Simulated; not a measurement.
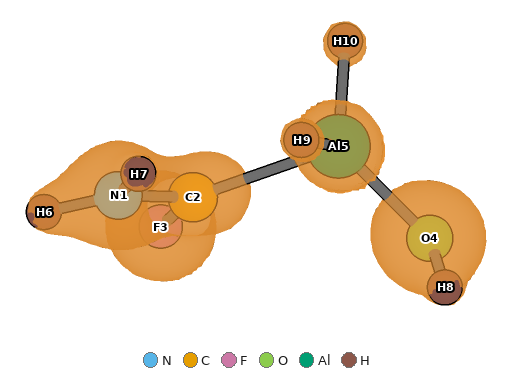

The picture shows: CH5AlFNO. Isosurface of the total electron density at 1 e/Å³ (orange), seen from one side.

These are results of UKS PBE-D4/6-31G* in the program, not measurements.

```xyz
10

N    -0.6935   -1.3379    0.6342
C     0.4243   -0.7637    0.2437
F     1.4567   -1.6000    0.3043
O     1.5247    2.2046    0.3423
Al    0.3309    1.2218   -0.4882
H    -0.7675   -2.3210    0.9200
H    -1.5271   -0.7401    0.6164
H     1.2005    2.6705    1.1333
H    -1.2419    1.3662   -0.0156
H     0.6154    0.9546   -2.0555
```

How is the density connected at this value?

Answer. At this value the surface falls into five separate pieces. It bridges the sampled C–N (1.32 Å) and C–F (1.33 Å) contacts, where the density stays above the isovalue. It is pinched off along the sampled Al–O (1.76 Å) and C–Al (2.12 Å) contacts. On the grid the lowest density along these lines, outside the cores, is 2.3 e/Å³ (C–N, 1.32 Å), 1.8 e/Å³ (C–F, 1.33 Å), 0.64 e/Å³ (Al–O, 1.76 Å) and 0.37 e/Å³ (C–Al, 2.12 Å).

Time and hardware: the PBE-D4/6-31G* relaxation behind this (10 atoms in its input) took 2.3 min of wall time on 2 threads of Intel Xeon Platinum 8259CL (Skylake/Cascade Lake), with a peak memory of 0.24 GiB. The host was shared with other jobs. The program was a development build.
